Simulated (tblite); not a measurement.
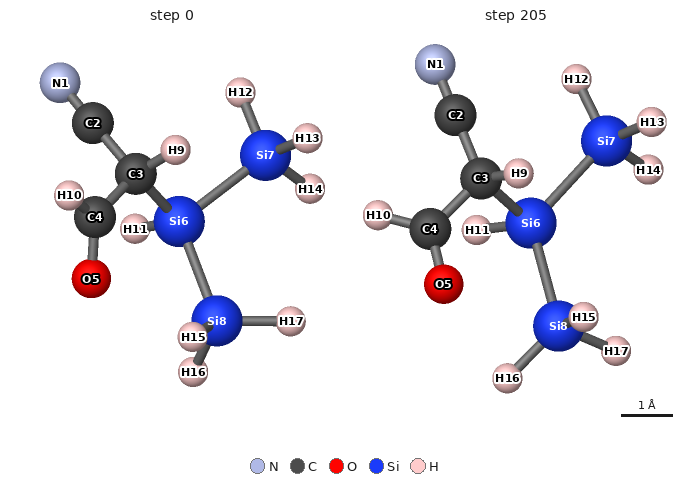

The structure of C$_{3}$H$_{9}$NOSi$_{3}$ before (left) and after (right) a relaxation, at one scale.

A ball-and-stick model, seen at a tilt.

All numbers below come from tblite 0.8.0, GFN2-xTB geometry optimisation, gas phase. 

> Describe what moved and what it gained.

The energy falls by 0.763 eV in 205 geometry steps. The largest move after the best rigid fit is that of H10, 1.77 Å. By element the largest moves are H 1.77 Å, N 0.87 Å, C 0.57 Å, Si 0.32 Å, O 0.22 Å. Among the contacts that change: C3–Si6 1.858 → 1.999 Å, Si6–Si8 2.211 → 2.342 Å, Si6–Si7 2.253 → 2.331 Å, C2–C3 1.473 → 1.417 Å. Among the angles between lasting bonds that change: Si7–Si6–Si8 110.1° → 126.1°, C3–Si6–Si8 113.8° → 100.9°, C4–C3–Si6 113.6° → 101.9°. Among other motions, groups turn about C3–C4 by about 70°, C3–Si6 by about 25°. The run took 3.3 s on 1 thread of Arm Neoverse N1 (shared host).
